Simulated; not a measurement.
**Sn2GeSe3: one candidate of a structure search**

Where does this trial cell of Sn2GeSe3 go when cell and atoms are let free?

Method: DFT PBE, scalar-relativistic, plane waves, PAW.

1 further run of the same task is left out (it didn't finish).

**1. The system as given**

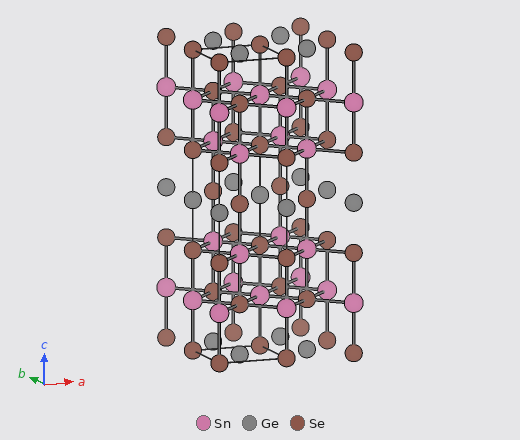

Start, viewed slightly off an axis; tin pink, germanium grey, selenium brown. 2×2×1 cells are drawn. Atoms on the faces are drawn again on the opposite ones. The cell drawn here is the conventional one.

Coordinates:

```
CELL_PARAMETERS angstrom
-2.11342 2.11342 8.96648
2.11342 -2.11342 8.96648
2.11342 2.11342 -8.96648
ATOMIC_POSITIONS crystal
Sn 0.83333 0.83333 0.00000
Sn 0.16667 0.16667 0.00000
Ge 0.50000 0.50000 0.00000
Se 0.00000 0.00000 0.00000
Se 0.66667 0.66667 0.00000
Se 0.33333 0.33333 0.00000
```

The start is an ordering of an alloy on its end members' structure types: elements ordered on the sites of the SnSe type, Ge/Sn on Sn (I4/mmm, No. 139).

**2. Probe: one point on a coarse mesh**

The input, input.yaml:

```yaml
crystal:
  lattice:
    - [-2.11341891, 2.11341891, 8.96647707]
    - [2.11341891, -2.11341891, 8.96647707]
    - [2.11341891, 2.11341891, -8.96647707]
  atoms:
    - { symbol: Sn, position: [0.83333333, 0.83333333, 0.0] }
    - { symbol: Sn, position: [0.16666667, 0.16666667, 0.0] }
    - { symbol: Ge, position: [0.5, 0.5, 0.0] }
    - { symbol: Se, position: [0.0, 0.0, 0.0] }
    - { symbol: Se, position: [0.66666667, 0.66666667, 0.0] }
    - { symbol: Se, position: [0.33333333, 0.33333333, 0.0] }
basis:
  ecutwfc: 420
kpoints:
  mp_grid: { grid: [6, 6, 6] }
hamiltonian:
  xc: pbe
scf:
  occupations: { method: gaussian, width: 0.1 }
  lower_state_search: "off"
output:
  forces: true
  stress: true
  eigenvalues: true
```

Command:

```console
dft run input.yaml --threads 1 --pin off --max-ram 2560MiB --backend cpu --events-out ev --progress --plain --runs-dir out
```

The program printed, cut to the lines that bear on the results:

```text
Warning: RAYON_NUM_THREADS=1 ignored (pool sized by the plan → 1); use --threads N
[...]
Pseudopotentials: kind: paw
Pseudopotential: Sn, paw, valence charge 14, recommended cutoff 420 eV (normal), Sn.paw
Pseudopotential: Ge, paw, valence charge 14, recommended cutoff 420 eV (normal), Ge.paw
Pseudopotential: Se, paw, valence charge 16, recommended cutoff 420 eV (normal), Se.paw
Functional definition: PBE
[...]
Crystal: 6 atoms, lattice volume = 160.196 Å³
Basis set: ecut = 420 eV, 3097 PW (Γ), FFT grids on a1+a3, a2+a3, a3, exchange–correlation on 60×60×128 points (8 copies of the dense FFT grid, shifted against one another)
Bands: 54, of which v1, the nominal top of the filled ones, is band 45 counted from 1 (44 counted from 0)
Symmetry: 16 space group operations
Space group: I4/mmm (ITA 139), of the structure as read, at distance tolerance 5.4e-5 Å
k-points: 30 of 216
[...]
SCF iter   1: F=—  HF=-32752.638243 eV  |F-HF|=—  |Δ(HF+E_count)|=         —  Δρ=1.21e-3  dr2=1.09e-2  ethr=1.77e-3  ⟨swp⟩=7.4  Hψ=6059  notcnv=0
[...]
SCF iter   7: F=-32752.634287 eV  HF=-32752.634287 eV  |F-HF|=3.02e-8  |Δ(HF+E_count)|=   8.75e-8  Δρ=6.67e-6  dr2=5.42e-8  ethr=1.11e-10  ⟨swp⟩=6.4  Hψ=7401  notcnv=0
[...]
SCF converged after 7 iterations
Free energy (F): -32752.634287 eV
[...]
E sigma→0 (E₀):  -32752.633025 eV
Entropy (-TS):   -0.002525 eV (-0.421 meV/atom)
Fermi energy:    8.767049 eV
[...]
--- Forces (eV/Å), atoms counted from 1 ---
  atom   1  Sn     0.00000000    -0.00000000     0.14530809
  atom   2  Sn     0.00000000     0.00000000    -0.14530809
  atom   3  Ge     0.00000000     0.00000000     0.00000000
  atom   4  Se     0.00000000     0.00000000    -0.00000000
  atom   5  Se     0.00000000     0.00000000    -0.36208968
  atom   6  Se    -0.00000000     0.00000000     0.36208968
[...]
--- Stress (GPa, compression-positive) ---
       -0.956820      -0.000000       0.000000
       -0.000000      -0.956820      -0.000000
        0.000000      -0.000000      -0.964079
  P = ⅓ Tr σ = -0.9592 GPa (-9.592 kbar)
--- Band table (eV; the first three rows and the last of 30) ---
[...]
```

Wall time 33 s (1 thread of Intel Xeon at 2.50GHz (Skylake/Cascade Lake), shared host); peak memory 0.55 GiB.

Read-out: pressure -1.0 GPa, largest force 0.36 eV/Å, gap on this mesh 0.15 eV. The relaxation goes to the converged mesh at once.

(Continued in part 2 of 2.)
